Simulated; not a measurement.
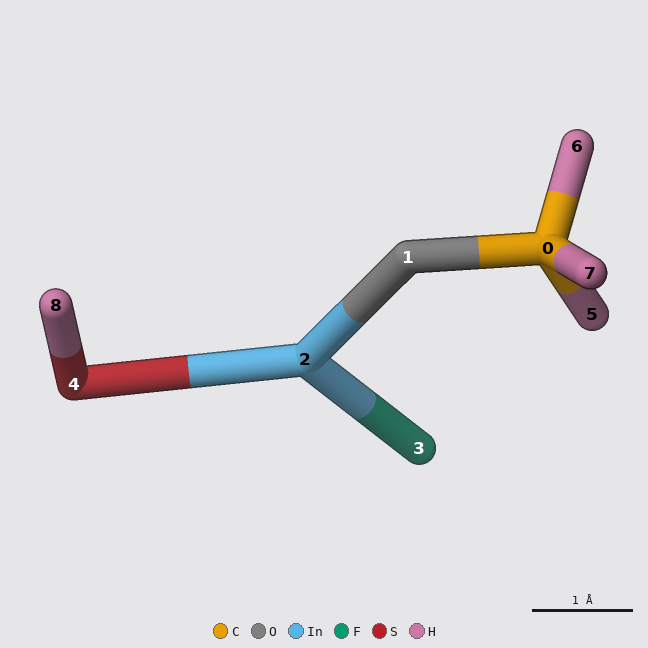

Starting geometry of the run. Atoms are numbered from 0, in the order of the input.

The calculation was set up as follows.

```yaml
crystal:
  periodic: [false, false, false]
  atoms:
    - {symbol: C, position_ang: [-0.878912, 0.061618, 1.486519]}
    - {symbol: O, position_ang: [-0.259113, 0.681656, 0.379791]}
    - {symbol: In, position_ang: [0.608570, -0.361429, -1.036501]}
    - {symbol: F, position_ang: [0.428011, -2.277389, -0.737000]}
    - {symbol: S, position_ang: [1.741106, 0.448563, -2.923845]}
    - {symbol: H, position_ang: [-0.953809, -1.027795, 1.395357]}
    - {symbol: H, position_ang: [-0.319246, 0.285912, 2.401644]}
    - {symbol: H, position_ang: [-1.892253, 0.461635, 1.599882]}
    - {symbol: H, position_ang: [1.525656, 1.727229, -2.565857]}
basis:
  gaussian: {orbitals: def2-SVP}
hamiltonian: {xc: {name: BLYP}, dispersion: d4}
md: {timestep: 0.5 fs, n_steps: 50, ensemble: nve, temperature: 1000, initial_velocities: maxwell_boltzmann, seed: 709}
```

It was started with:

```sh
dft run in.yaml --threads 4 --pin off --events-out ev --progress --plain --max-ram 10444MiB
```

Output (its end):

```
mean field -21865.89745992 eV, -803.5569104146 hartree, gradient 2.3e-5 eV, S^2 0.000000; 1 other end points of the search recorded, 0 dependent functions left out
the calculation of the forces begins
reference -21865.89782358 eV, -803.5569237785 hartree; 32, 32 occupied and 74, 74 virtual orbitals, 1202 factors
md step    50: t =    25.00 fs  T =   723.2 K  F+E_penalty+E_count = -21866.26336574 eV  E_kin = 0.654378 eV  conserved = -21865.60898806 eV  (32 SCF iters, 3 dispersion substeps)
Total energy: -21866.26372939 eV, -803.5703705692 hartree
Atom 0 at    -1.062451     0.240824     1.650025 Å, force     1.046717    -1.818433    -2.039944 eV/Å
Atom 1 at    -0.367793     0.647930     0.395706 Å, force    -0.553830     0.048079     1.054308 eV/Å
Atom 2 at     0.673485    -0.364406    -1.018644 Å, force    -1.032311    -1.289268     1.365840 eV/Å
Atom 3 at     0.414794    -2.378576    -0.912734 Å, force     0.153067     0.679771    -0.005115 eV/Å
Atom 4 at     1.658552     0.443962    -2.967245 Å, force     0.582348     0.119914    -1.028882 eV/Å
Atom 5 at    -1.414457    -0.886632     1.605446 Å, force     0.703357     1.727592     0.412583 eV/Å
Atom 6 at    -0.453190     0.520544     2.520374 Å, force     0.500562    -0.527756     0.329176 eV/Å
Atom 7 at    -1.920602     0.871962     1.744438 Å, force    -1.362363     0.695710    -0.196571 eV/Å
Atom 8 at     1.541063     1.733665    -2.581601 Å, force    -0.037547     0.364390     0.108604 eV/Å
Dipole moment:     0.069089     0.534446     0.133031 e Å
```

The calculation finished and met its thresholds.

The run behind this (9 atoms in its input) took 46 s of wall time on 4 threads of Intel Xeon at 2.8 GHz. The host was shared, and the program was a development build.
